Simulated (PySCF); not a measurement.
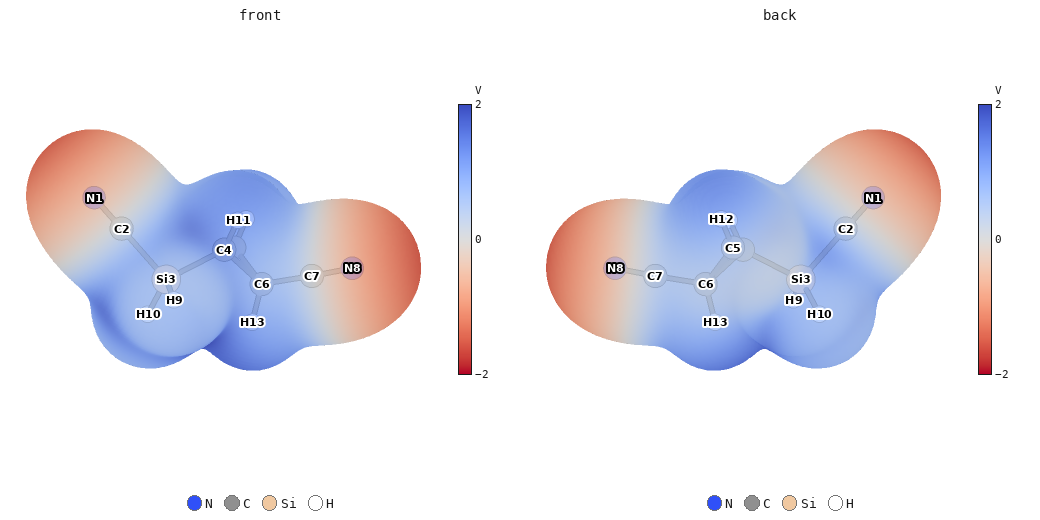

Figure 1: C5H5N2Si (doublet). The molecular electrostatic potential painted on the density surface at 0.001 e/bohr³, seen from the front and from behind; red is negative and blue positive.

Geometry: GFN2-xTB.

These are results of UKS B3LYP, pcH-1 on C H N Si, non-relativistic, mean-field spin-orbit, GIAO (PySCF), not measurements.

```yaml
atoms:
  - { symbol: N, position_ang: [-3.7682, -0.0645, 1.1477] }
  - { symbol: C, position_ang: [-2.8578, -0.2843, 0.4888] }
  - { symbol: Si, position_ang: [-1.3810, -0.6594, -0.5889] }
  - { symbol: C, position_ang: [0.1112, 0.0039, 0.3798] }
  - { symbol: C, position_ang: [0.5955, 1.3479, 0.1432] }
  - { symbol: C, position_ang: [1.3901, 0.2566, -0.4423] }
  - { symbol: C, position_ang: [2.6476, -0.0567, 0.1378] }
  - { symbol: N, position_ang: [3.6508, -0.3028, 0.6343] }
  - { symbol: H, position_ang: [-1.2879, -2.1120, -0.7401] }
  - { symbol: H, position_ang: [-1.5383, 0.0645, -1.8495] }
  - { symbol: H, position_ang: [0.2209, -0.4102, 1.3815] }
  - { symbol: H, position_ang: [0.8657, 2.1440, 0.8021] }
  - { symbol: H, position_ang: [1.3471, 0.0735, -1.5122] }
```

Question: Describe the electrostatic potential map.

Answer: The most negative region (about −1.5 V) lies over N8, the most positive (about +1.8 V) over Si3. N8 is a likely acceptor of a hydrogen bond.

Cost: the PySCF run behind this (13 atoms in its input) took 83 s of wall time on one thread of Arm Neoverse V2, with a peak memory of 0.93 GiB. The host was shared with other jobs, which can slow a run.
